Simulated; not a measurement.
**AgP3: a trial structure relaxed**

Aim: relax AgP3 from this start, TiAl3 (D0_22) type (I4/mmm, No. 139), and see where it ends.

Program: an electronic-structure code. Level of theory: DFT PBE, scalar-relativistic, plane waves, PAW. These are calculated values, not measurements.

## (1) The starting structure

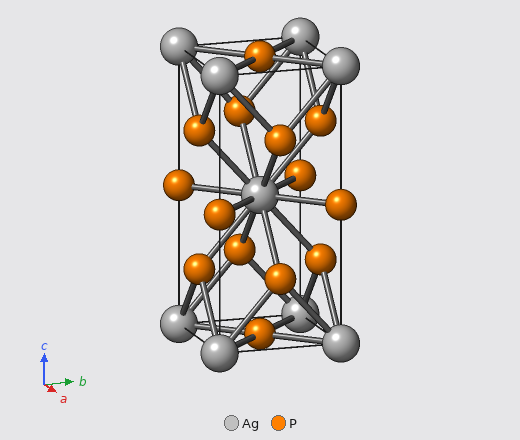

Start, viewed slightly off an axis; silver light grey, phosphorus orange. Atoms on the faces are drawn again on the opposite ones. The cell drawn here is the conventional one.

Structure file:

```xyz
4
Lattice="-2.0006 2.0006 4.4689 2.0006 -2.0006 4.4689 2.0006 2.0006 -4.4689" Properties=species:S:1:pos:R:3 pbc="T T T"
Ag    0.0000    0.0000    0.0000
P     0.0000    0.0000    4.4689
P     2.0006    0.0000    2.2344
P     0.0000    2.0006    2.2344
```

## (2) Quick check of gap, pressure and forces

File input.yaml:

```yaml
crystal:
  lattice:
    - [-2.0006057114, 2.0006057114, 4.4688854853]
    - [2.0006057114, -2.0006057114, 4.4688854853]
    - [2.0006057114, 2.0006057114, -4.4688854853]
  atoms:
    - { symbol: Ag, position: [0.0, 0.0, 0.0] }
    - { symbol: P, position: [0.5, 0.5, 0.0] }
    - { symbol: P, position: [0.25, 0.75, 0.5] }
    - { symbol: P, position: [0.75, 0.25, 0.5] }
basis:
  ecutwfc: 420
kpoints:
  mp_grid: { grid: [6, 6, 6] }
hamiltonian:
  xc: pbe
scf:
  occupations: { method: gaussian, width: 0.1 }
  lower_state_search: "off"
output:
  forces: true
  stress: true
  eigenvalues: true
```

Started as:

```console
$ dft run input.yaml --threads 1 --pin off --max-ram 2560MiB --backend cpu --events-out ev --progress --plain --runs-dir out
```

Log (excerpt; [...] marks lines left out):

```text
[...]
SCF converged after 6 iterations
Free energy (F): -9854.494562 eV
[...]
E sigma→0 (E₀):  -9854.487521 eV
Entropy (-TS):   -0.014082 eV (-3.520 meV/atom)
Fermi energy:    10.270997 eV
[...]
--- Forces (eV/Å), atoms counted from 1 ---
  atom   1  Ag    -0.00000000     0.00000000    -0.00000000
  atom   2  P     -0.00000000     0.00000000     0.00000000
  atom   3  P      0.00000000    -0.00000000     0.00000000
  atom   4  P      0.00000000    -0.00000000     0.00000000
[...]
--- Stress (GPa, compression-positive) ---
       -7.240138      -0.000000       0.000000
       -0.000000      -7.240138       0.000000
        0.000000       0.000000      -5.814022
  P = ⅓ Tr σ = -6.7648 GPa (-67.648 kbar)
--- Band table (eV; the first three rows and the last of 30) ---
  k-point 0: bands = ["-81.6983", "-45.1881", "-45.1881", "-45.1822", "-3.3383", "1.5108", "3.1031", "5.0809", "5.1221", "5.1221", "5.1601", "5.8032", "6.4800", "8.0390", "8.0390", "8.5379", "8.5379", "10.7788", "10.9507", "11.7221", "13.1870"]
[...]
```

It took 3.3 s on 1 thread of Arm Neoverse V1, shared host; peak memory 0.34 GiB.

From the probe: pressure -6.8 GPa, largest force 0.00 eV/Å, gap on this mesh none (metal). Stress or forces are large, so a loose relaxation on a coarse mesh comes first.

## (3) A loose first relaxation

Changes to input.yaml since step 2:

```diff
@@ -23 +23,6 @@
   eigenvalues: true
+relax:
+  adjacent_minimum: "off"
+  f_tol: 0.04
+  max_steps: 70
+  cell: { stress_tol: 0.4 }
```

Started as:

```console
$ dft run input.yaml --threads 1 --pin off --max-ram 2560MiB --backend cpu --events-out ev --progress --plain --runs-dir out
```

Log:

```text
Warning: RAYON_NUM_THREADS=1 ignored (pool sized by the plan → 1); use --threads N
Engine: dft, aarch64-unknown-linux-gnu
Pseudopotentials: kind: paw
Pseudopotential: Ag, paw, valence charge 19, recommended cutoff 420 eV (normal), Ag.paw
Pseudopotential: P, paw, valence charge 5, recommended cutoff 420 eV (normal), P.paw
Functional definition: PBE
  parameter kappa = 0.804
  parameter beta = 0.06672455060314922
  exchange = pbe_x(kappa = kappa, mu = beta*pi^2/3)
  correlation = pbe_c(beta = beta)
Crystal: 4 atoms, lattice volume = 71.545 Å³
Basis set: ecut = 420 eV, 1371 PW (Γ), exchange–correlation on 72×72×72 points (8 copies of the dense FFT grid, shifted against one another)
Bands: 21, of which v1, the nominal top of the filled ones, is band 17 counted from 1 (16 counted from 0)
Symmetry: 16 space group operations
Space group: I4/mmm (ITA 139), of the structure as read, at distance tolerance 4.2e-5 Å
k-points: 30 of 216
Non-local potential: Ag, projectors of the file, l = 0: 3, l = 1: 2, l = 2: 2, l = 3: 1
Non-local potential: P, projectors of the file, l = 0: 2, l = 1: 2, l = 2: 2
PAW form: soft (Blöchl's): semilocal exchange-correlation on the pseudo side does not see the compensation charge
PAW one-centre angular grid: Ag, 590 points (default); XC on 64 Gauss nodes
PAW one-centre angular grid: P, 110 points (default); XC on 64 Gauss nodes
Initial density: superposition of atomic densities (neutral atoms: chi_scale 0, normalization atom), corrected by the library's trained network
Initial wavefunctions: pseudopotential atomic-orbital guess
Functional: x = pbe(κ = 0.804, μ = 0.2195149727645171), c = pbe(β = 0.06672455060314922)
SCF iter   1: F=—  HF=-9854.501035 eV  |F-HF|=—  |Δ(HF+E_count)|=         —  Δρ=4.74e-3  dr2=3.79e-2  ethr=1.77e-3  ⟨swp⟩=6.7  Hψ=3208  notcnv=0
preconditioner: auto → Kerker (q_TF=auto, 2.410 Å⁻¹)  [metal: Δε(μ)=0.064 eV  Ē_g=6.908 eV  σ=0.100 eV  W_gap=0.35  n_scr=14 (ndim 8)  ℏωp=22.4 eV  f_vac=0.000  D(μ)=2.19/eV (n_scr^D=14)]
SCF iter   2: F=—  HF=-9854.495155 eV  |F-HF|=—  |Δ(HF+E_count)|=   5.88e-3  Δρ=1.47e-3  dr2=3.09e-3  ethr=1.12e-4  ⟨swp⟩=2.0  Hψ=1029  notcnv=0
SCF iter   3: F=—  HF=-9854.494710 eV  |F-HF|=—  |Δ(HF+E_count)|=   4.45e-4  Δρ=7.15e-4  dr2=6.83e-4  ethr=9.09e-6  ⟨swp⟩=1.3  Hψ=660  notcnv=0
SCF iter   4: F=—  HF=-9854.494582 eV  |F-HF|=—  |Δ(HF+E_count)|=   1.28e-4  Δρ=2.15e-4  dr2=4.22e-5  ethr=2.01e-6  ⟨swp⟩=2.9  Hψ=1070  notcnv=0
SCF iter   5: F=—  HF=-9854.494561 eV  |F-HF|=—  |Δ(HF+E_count)|=   2.04e-5  Δρ=4.14e-5  dr2=1.41e-6  ethr=1.24e-7  ⟨swp⟩=2.7  Hψ=1156  notcnv=0
SCF iter   6: F=-9854.494562 eV  HF=-9854.494562 eV  |F-HF|=1.03e-8  |Δ(HF+E_count)|=   2.42e-7  Δρ=7.36e-6  dr2=3.76e-8  ethr=2.94e-10  ⟨swp⟩=6.4  Hψ=3515  notcnv=0
SCF 1 converged in 6 iterations: F = -9854.494562 eV  dr2 = 3.76e-8
relax step   1: F+E_penalty+E_count = -9854.49456161 eV  Δ(F+E_penalty+E_count) = +0.000e0 eV  max|allowed force component| = 3.469e-18 eV/Å  Δτ_max = 0.0000 Å  P = -6.765 GPa  Ω = 71.545 Å³  (6 SCF iters, dr2 threshold 1.00e-7 eV, accepted)
Crystal: 4 atoms, lattice volume = 61.936 Å³
Basis set: ecut = 420 eV, 1203 PW (Γ), exchange–correlation on 72×72×72 points (8 copies of the dense FFT grid, shifted against one another)
Initial density: handed on by an earlier stage of this run
Initial wavefunctions: those handed on with the density
iter 1 solved again at ethr=4.28e-4 eV; its pass at ethr=3.10e-3 eV (dr2=1.45e-1 eV) is discarded
SCF iter   1: F=—  HF=-9854.620954 eV  |F-HF|=—  |Δ(HF+E_count)|=         —  Δρ=1.18e-2  dr2=1.48e-1  ethr=4.28e-4  ⟨swp⟩=1.1  Hψ=3892  notcnv=0
preconditioner: auto → Kerker (q_TF=auto, 2.469 Å⁻¹)  [metal: Δε(μ)=0.065 eV  Ē_g=7.511 eV  σ=0.100 eV  W_gap=0.35  n_scr=14 (ndim 8)  ℏωp=24.1 eV  f_vac=0.000  D(μ)=2.66/eV (n_scr^D=30)]
SCF iter   2: F=—  HF=-9854.590080 eV  |F-HF|=—  |Δ(HF+E_count)|=   3.09e-2  Δρ=3.61e-3  dr2=9.44e-3  ethr=4.28e-4  ⟨swp⟩=2.0  Hψ=950  notcnv=0
SCF iter   3: F=—  HF=-9854.587760 eV  |F-HF|=—  |Δ(HF+E_count)|=   2.32e-3  Δρ=1.92e-3  dr2=3.03e-3  ethr=2.78e-5  ⟨swp⟩=1.1  Hψ=879  notcnv=0
SCF iter   4: F=—  HF=-9854.586920 eV  |F-HF|=—  |Δ(HF+E_count)|=   8.40e-4  Δρ=3.20e-4  dr2=4.49e-5  ethr=8.91e-6  ⟨swp⟩=2.7  Hψ=1173  notcnv=0
SCF iter   5: F=—  HF=-9854.586904 eV  |F-HF|=—  |Δ(HF+E_count)|=   1.64e-5  Δρ=5.70e-5  dr2=2.12e-6  ethr=1.32e-7  ⟨swp⟩=2.3  Hψ=1136  notcnv=0
SCF iter   6: F=-9854.586904 eV  HF=-9854.586904 eV  |F-HF|=2.14e-7  |Δ(HF+E_count)|=   2.57e-7  Δρ=2.00e-5  dr2=3.06e-7  ethr=1.18e-9  ⟨swp⟩=6.9  Hψ=2969  notcnv=0
SCF 2 converged in 6 iterations: F = -9854.586904 eV  dr2 = 3.06e-7
relax step   2: F+E_penalty+E_count = -9854.58690408 eV  Δ(F+E_penalty+E_count) = -9.234e-2 eV  max|allowed force component| = 1.561e-17 eV/Å  Δτ_max = 0.0000 Å  P = +5.402 GPa  Ω = 61.936 Å³  energy of the carried Pulay correction = +2.157e-3 eV  (6 SCF iters, dr2 threshold 4.00e-7 eV, accepted)
Crystal: 4 atoms, lattice volume = 65.898 Å³
Basis set: ecut = 420 eV, 1315 PW (Γ), exchange–correlation on 72×72×72 points (8 copies of the dense FFT grid, shifted against one another)
iter 1 solved again at ethr=9.89e-5 eV; its pass at ethr=3.10e-3 eV (dr2=3.36e-2 eV) is discarded
SCF iter   1: F=—  HF=-9854.647968 eV  |F-HF|=—  |Δ(HF+E_count)|=         —  Δρ=5.22e-3  dr2=3.43e-2  ethr=9.89e-5  ⟨swp⟩=1.8  Hψ=3735  notcnv=0
preconditioner: auto → none  [insulator: Δε(μ)=0.125 eV  Ē_g=7.358 eV  σ=0.100 eV  W_gap=0.54  n_scr=14 (ndim 8)  ℏωp=23.3 eV  f_vac=0.000  D(μ)=2.48/eV (n_scr^D=14)  ε∞_Penn≈11.0]
SCF iter   2: F=—  HF=-9854.639988 eV  |F-HF|=—  |Δ(HF+E_count)|=   7.98e-3  Δρ=1.29e-3  dr2=7.83e-4  ethr=9.89e-5  ⟨swp⟩=2.1  Hψ=868  notcnv=0
SCF iter   3: F=—  HF=-9854.639706 eV  |F-HF|=—  |Δ(HF+E_count)|=   2.82e-4  Δρ=4.08e-4  dr2=1.21e-4  ethr=2.30e-6  ⟨swp⟩=2.0  Hψ=1066  notcnv=0
SCF iter   4: F=—  HF=-9854.639665 eV  |F-HF|=—  |Δ(HF+E_count)|=   4.01e-5  Δρ=7.77e-5  dr2=2.25e-6  ethr=3.56e-7  ⟨swp⟩=2.5  Hψ=1093  notcnv=0
iter 5 did not close the SCF: its close was put off for the readings that it lacked (scf_convergence_deferred on its scf_iter line)
SCF iter   5: F=-9854.639666 eV  HF=-9854.639666 eV  |F-HF|=3.99e-8  |Δ(HF+E_count)|=   1.41e-7  Δρ=1.50e-5  dr2=6.82e-8  ethr=6.62e-9  ⟨swp⟩=2.4  Hψ=1138  notcnv=0
SCF iter   6: F=-9854.639666 eV  HF=-9854.639666 eV  |F-HF|=7.24e-10  |Δ(HF+E_count)|=   4.39e-8  Δρ=2.27e-6  dr2=1.82e-9  ethr=2.01e-10  ⟨swp⟩=3.8  Hψ=2650  notcnv=0
SCF 3 converged in 6 iterations: F = -9854.639666 eV  dr2 = 1.82e-9
relax step   3: F+E_penalty+E_count = -9854.63966565 eV  Δ(F+E_penalty+E_count) = -5.276e-2 eV  max|allowed force component| = 6.939e-18 eV/Å  Δτ_max = 0.0000 Å  P = -0.808 GPa  Ω = 65.898 Å³  energy of the carried Pulay correction = +1.232e-3 eV  (6 SCF iters, dr2 threshold 4.00e-7 eV, accepted)
[... from here on, the SCF cycles and remarks between the steps are left out ...]
relax step   4: F+E_penalty+E_count = -9854.64228089 eV  Δ(F+E_penalty+E_count) = -2.615e-3 eV  max|allowed force component| = 1.214e-17 eV/Å  Δτ_max = 0.0000 Å  P = -0.122 GPa  Ω = 65.415 Å³  energy of the carried Pulay correction = +1.343e-3 eV  (5 SCF iters, dr2 threshold 4.00e-7 eV, accepted)
relax step   5: F+E_penalty+E_count = -9854.64533984 eV  Δ(F+E_penalty+E_count) = -3.059e-3 eV  max|allowed force component| = 1.041e-17 eV/Å  Δτ_max = 0.0000 Å  P = +0.442 GPa  Ω = 65.074 Å³  energy of the carried Pulay correction = +1.423e-3 eV  (5 SCF iters, dr2 threshold 4.00e-7 eV, accepted)
relax step   6: F+E_penalty+E_count = -9854.71713831 eV  Δ(F+E_penalty+E_count) = -7.180e-2 eV  max|allowed force component| = 1.128e-17 eV/Å  Δτ_max = 0.0000 Å  P = +2.981 GPa  Ω = 63.808 Å³  energy of the carried Pulay correction = +1.728e-3 eV  (6 SCF iters, dr2 threshold 4.00e-7 eV, accepted)
relax step   7: F+E_penalty+E_count = -9854.74492620 eV  Δ(F+E_penalty+E_count) = -2.779e-2 eV  max|allowed force component| = 3.123e-17 eV/Å  Δτ_max = 0.0000 Å  P = +8.256 GPa  Ω = 61.678 Å³  energy of the carried Pulay correction = +2.248e-3 eV  (6 SCF iters, dr2 threshold 4.00e-7 eV, accepted)
relax step   8: F+E_penalty+E_count = -9854.79416332 eV  Δ(F+E_penalty+E_count) = -4.924e-2 eV  max|allowed force component| = 3.123e-17 eV/Å  Δτ_max = 0.0000 Å  P = +4.826 GPa  Ω = 63.214 Å³  energy of the carried Pulay correction = +1.877e-3 eV  (6 SCF iters, dr2 threshold 4.00e-7 eV, accepted)
relax step   9: F+E_penalty+E_count = -9854.87423684 eV  Δ(F+E_penalty+E_count) = -8.007e-2 eV  max|allowed force component| = 1.214e-17 eV/Å  Δτ_max = 0.0000 Å  P = +0.608 GPa  Ω = 66.283 Å³  energy of the carried Pulay correction = +1.177e-3 eV  (6 SCF iters, dr2 threshold 4.00e-7 eV, accepted)
relax step  10: F+E_penalty+E_count = -9854.89420046 eV  Δ(F+E_penalty+E_count) = -1.996e-2 eV  max|allowed force component| = 6.939e-18 eV/Å  Δτ_max = 0.0000 Å  P = +0.428 GPa  Ω = 67.333 Å³  energy of the carried Pulay correction = +9.516e-4 eV  (6 SCF iters, dr2 threshold 4.00e-7 eV, accepted)
relax step  11: F+E_penalty+E_count = -9854.89474471 eV  Δ(F+E_penalty+E_count) = -5.442e-4 eV  max|allowed force component| = 6.939e-18 eV/Å  Δτ_max = 0.0000 Å  P = +0.042 GPa  Ω = 67.485 Å³  energy of the carried Pulay correction = +9.169e-4 eV  (5 SCF iters, dr2 threshold 4.00e-7 eV, accepted)
relax step  12: F+E_penalty+E_count = -9854.90675025 eV  Δ(F+E_penalty+E_count) = -1.201e-2 eV  max|allowed force component| = 1.735e-18 eV/Å  Δτ_max = 0.0000 Å  P = +0.347 GPa  Ω = 67.485 Å³  stress off target by 9.38e-1 GPa  SCF on the basis re-selected at this cell (its energy is not comparable with the rows above)  (5 SCF iters)
relax step  13: F+E_penalty+E_count = -9854.90988398 eV  Δ(F+E_penalty+E_count) = -3.134e-3 eV  max|allowed force component| = 5.204e-18 eV/Å  Δτ_max = 0.0000 Å  P = +0.168 GPa  Ω = 67.968 Å³  energy of the carried Pulay correction = -9.594e-5 eV  (5 SCF iters, dr2 threshold 4.00e-7 eV, accepted)
relax step  14: F+E_penalty+E_count = -9854.91041842 eV  Δ(F+E_penalty+E_count) = -5.344e-4 eV  max|allowed force component| = 6.939e-18 eV/Å  Δτ_max = 0.0000 Å  P = +0.017 GPa  Ω = 68.331 Å³  energy of the carried Pulay correction = -1.681e-4 eV  (5 SCF iters, dr2 threshold 4.00e-7 eV, accepted)
iter 1 solved again at ethr=1.11e-7 eV; its pass at ethr=3.10e-3 eV (dr2=3.79e-5 eV) is discarded
SCF iter   1: F=—  HF=-9854.910637 eV  |F-HF|=—  |Δ(HF+E_count)|=         —  Δρ=3.39e-5  dr2=1.58e-7  ethr=1.11e-7  ⟨swp⟩=3.8  Hψ=4990  notcnv=0
preconditioner: auto → Kerker (q_TF=auto, 2.429 Å⁻¹)  [metal: Δε(μ)=0.081 eV  Ē_g=7.396 eV  σ=0.100 eV  W_gap=0.43  n_scr=12 (ndim 8)  ℏωp=22.9 eV  f_vac=0.000  D(μ)=1.31/eV (n_scr^D=10)]
SCF iter   2: F=—  HF=-9854.910634 eV  |F-HF|=—  |Δ(HF+E_count)|=   2.90e-6  Δρ=1.81e-5  dr2=6.05e-8  ethr=4.64e-10  ⟨swp⟩=2.7  Hψ=1043  notcnv=0
SCF iter   3: F=—  HF=-9854.910634 eV  |F-HF|=—  |Δ(HF+E_count)|=   3.59e-7  Δρ=2.16e-6  dr2=6.81e-9  ethr=1.78e-10  ⟨swp⟩=2.0  Hψ=1008  notcnv=0
SCF iter   4: F=-9854.910634 eV  HF=-9854.910634 eV  |F-HF|=4.02e-10  |Δ(HF+E_count)|=  6.80e-10  Δρ=1.17e-6  dr2=1.13e-9  ethr=7.53e-12  ⟨swp⟩=7.0  Hψ=2819  notcnv=0
SCF 15 converged in 4 iterations: F = -9854.910634 eV  dr2 = 1.13e-9
relax step  15: F+E_penalty+E_count = -9854.91063406 eV  Δ(F+E_penalty+E_count) = -2.156e-4 eV  max|allowed force component| = 1.561e-17 eV/Å  Δτ_max = 0.0000 Å  P = +0.022 GPa  Ω = 68.331 Å³  stress off target by 4.24e-2 GPa  SCF on the basis re-selected at this cell (its energy is not comparable with the rows above)  (4 SCF iters)
basis re-selected at this cell: Δ(F+E_penalty+E_count) = -2.156e-4 eV, ΔP = +0.005 GPa vs the last step (what re-selecting the basis moved, of the pressure what is left beyond the Pulay correction that the steps carried, after the strain that the cell walked since its last selection, with what the two solves' SCF thresholds leave and, on support functions, any second-order correction that the steps lacked; it is no measure of the basis error at this ecutwfc). This SCF's stress stands 4.24e-2 GPa from its target on what of the cell is left free (relax.cell.stress_tol is 4.00e-1 GPa) and its largest allowed force component is 1.56e-17 eV/Å (relax.f_tol is 4.00e-2 eV/Å): within both
SCF converged after 4 iterations
Free energy (F): -9854.910634 eV
Harris-Foulkes:  -9854.910634 eV  (|F-HF|=4.02e-10)
Internal energy: -9854.904067 eV  (E = F + TS)
E sigma→0 (E₀):  -9854.907350 eV
Entropy (-TS):   -0.006567 eV (-1.642 meV/atom)
Fermi energy:    10.851916 eV
--- Per-component energies (eV) ---
  E_band       = -289.031076
  E_kinetic    = 731.227460
  E_local      = -3546.353436  (includes V_loc(G=0)·N_el)
  E_nonlocal   = 181.306659
  E_hartree    = 1595.850698
  E_xc         = -366.179951
  E_vxc        = -413.372115  (∫ρ·V_xc dr)
  E_paw        = -5609.568567  (= ΣΔE_a)
  E_vpaw       = -433.540885  (= ΣTr[D̂ρ^β])
  E_aug_tail   = 0.000323  (compensation charges beyond the density's cutoff)
  E_ewald      = -2841.187253
  E_smearing   = -0.006567  (= −TS)
  E_closure    = 0.000000  (closes the sum)
  Σ components = -9854.910634   (vs F -9854.910634, Δ=0.00e0)
--- Forces (eV/Å), atoms counted from 1 ---
  atom   1  Ag    -0.00000000     0.00000000     0.00000000
  atom   2  P     -0.00000000    -0.00000000     0.00000000
  atom   3  P      0.00000000     0.00000000    -0.00000000
  atom   4  P     -0.00000000     0.00000000     0.00000000
  max |Σ_I F_I| component: 1.39e-17 eV/Å
--- Stress (GPa, compression-positive) ---
        0.042395      -0.000000      -0.000000
       -0.000000       0.042395       0.000000
       -0.000000      -0.000000      -0.018777
  P = ⅓ Tr σ = 0.0220 GPa (0.220 kbar)
--- Band table (eV; the first three rows and the last of 30) ---
  k-point 0: bands = ["-81.3680", "-44.9036", "-44.9036", "-44.7503", "-3.3080", "0.0575", "4.7411", "5.3663", "5.5943", "5.9078", "6.0499", "6.0499", "6.8543", "7.8330", "7.8330", "9.8702", "9.8702", "12.0918", "12.6808", "13.7180", "14.8810"]
  k-point 1: bands = ["-81.3679", "-44.9050", "-44.9050", "-44.7501", "-2.7241", "0.5018", "3.3416", "4.7790", "5.2072", "5.3867", "6.1201", "6.5312", "6.7558", "7.1546", "9.0774", "9.2716", "10.5455", "12.0483", "12.7009", "12.8139", "16.3035"]
  k-point 2: bands = ["-81.3678", "-44.9078", "-44.9077", "-44.7497", "-1.0914", "1.0066", "1.6307", "4.5359", "5.0761", "5.6083", "5.6400", "6.4322", "6.5994", "7.5224", "7.6668", "8.2033", "8.9345", "12.0231", "12.2164", "13.8757", "15.0859"]
  k-point 29: bands = ["-81.3680", "-44.9036", "-44.9036", "-44.7503", "-2.9016", "-0.9814", "4.8632", "5.5104", "5.9095", "6.2452", "6.3660", "6.3660", "7.1238", "7.1238", "9.2791", "9.2807", "10.5299", "10.5299", "12.5602", "12.6776", "16.4105"]
--- Relaxed structure (13 steps of the walk, 13 accepted, 2 SCFs on fresh bases) ---
  F+E_penalty+E_count = -9854.91063406 eV   max|allowed force component| = 1.561e-17 eV/Å   (the final SCF, on the basis selected at the relaxed cell)
  cell:  # Å, volume = 68.3313 Å³
    - [-1.7922187016602915, 1.7922187016602915, 5.318358541775627]
    - [1.7922187016602915, -1.7922187016602915, 5.318358541775627]
    - [1.7922187016602915, 1.7922187016602915, -5.318358541775627]
  atoms:
    - { symbol: Ag, position: [-2.3689629756107015e-36, 4.027717702335265e-34, 3.1799246550177675e-34] }
    - { symbol: P, position: [0.5000000000000001, 0.5000000000000001, 9.184356285033478e-35] }
    - { symbol: P, position: [0.2500000000000001, 0.75, 0.49999999999999994] }
    - { symbol: P, position: [0.75, 0.2500000000000001, 0.49999999999999994] }
```

Run time: 54 s. Hardware: 1 thread of Arm Neoverse V1, shared host; peak memory 0.38 GiB.

Relaxation path:

```
step  energy from step 1 (eV/cell)  largest force component (eV/Å)  pressure (GPa)  volume (Å³)
   1                        0.0000                          0.0000           -6.76        71.55
   2                       -0.0923                          0.0000            5.40        61.94
   3                       -0.1451                          0.0000           -0.81        65.90
   4                       -0.1477                          0.0000           -0.12        65.42
   5                       -0.1508                          0.0000            0.44        65.07
   6                       -0.2226                          0.0000            2.98        63.81
   7                       -0.2504                          0.0000            8.26        61.68
   8                       -0.2996                          0.0000            4.83        63.21
   9                       -0.3797                          0.0000            0.61        66.28
  10                       -0.3996                          0.0000            0.43        67.33
  11                       -0.4002                          0.0000            0.04        67.48
  12                       -0.4122                          0.0000            0.35        67.48
  13                       -0.4153                          0.0000            0.17        67.97
  14                       -0.4159                          0.0000            0.02        68.33
  15                       -0.4161                          0.0000            0.02        68.33
```

Step 1 is the start. Steps 12, 15 each repeat the geometry before them on a plane-wave basis chosen anew, so the energy can jump there without any move.

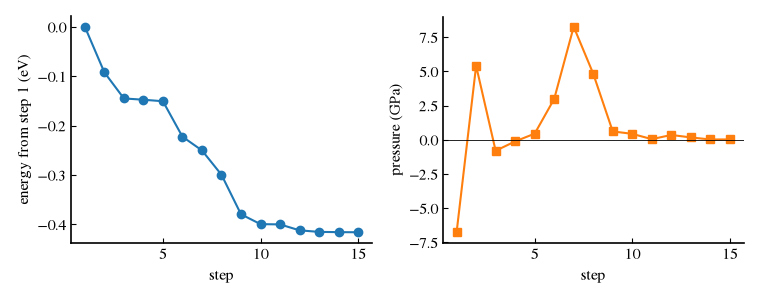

Energy and pressure along the relaxation.

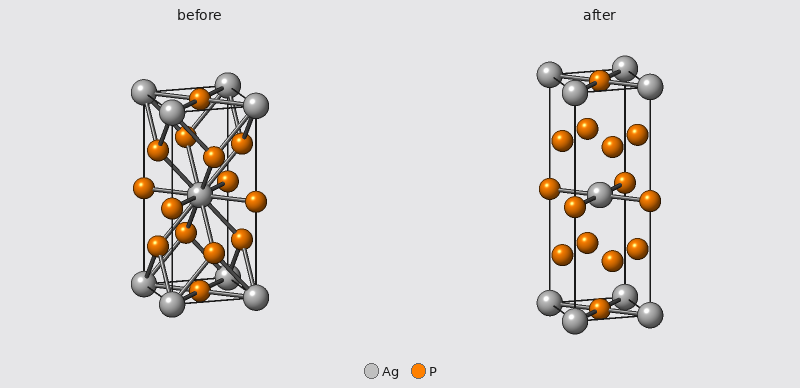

Before and after, at one scale.

Lengths and angles in the start's conventional setting:

|  | before | after | change |
| --- | --- | --- | --- |
| a (Å) | 4.001 | 3.584 | -10.4 % |
| b (Å) | 4.001 | 3.584 | -10.4 % |
| c (Å) | 8.938 | 10.637 | +19.0 % |
| volume (Å³/atom) | 17.89 | 17.08 | -4.5 % |
| shortest distance (Å) | 2.829 | 2.535 | -10.4 % |
| space group (0.01 Å) | I4/mmm | I4/mmm | same |

Forces and stress were held to the start's 16 operations: a distortion of lower symmetry was not tested.

(Part 1 of 2 ends here.)
